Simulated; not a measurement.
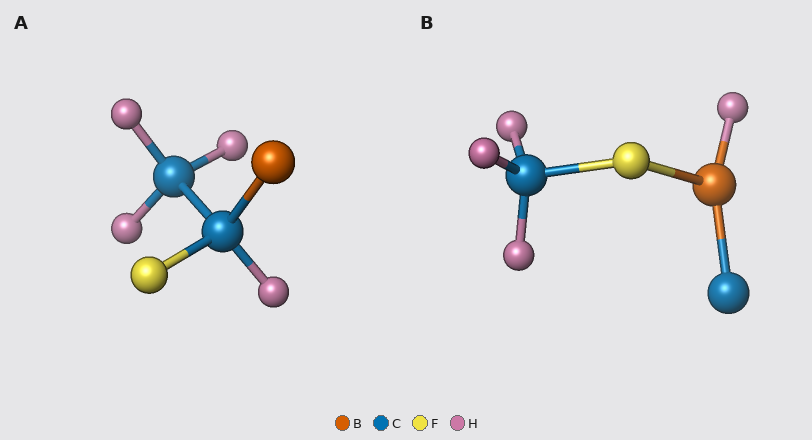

2 stationary structures of one formula. Geometries: PBE-D4/def2-SVP. Electronic energies: PBE-D4/def2-SVP, without zero-point energy. No frequency run is at hand to confirm each as a minimum. Each is one conformer, not always the lowest.

Which structure is the most stable?

A is lowest (C1); B lies 73.7 kcal/mol above it (C1).

Of two timed runs behind this (inputs of 8 atoms), the shorter took 20 s of wall time and the longer 45 s, on 2 threads of Arm Neoverse V1. The hosts were shared with other jobs. The program was a development build.
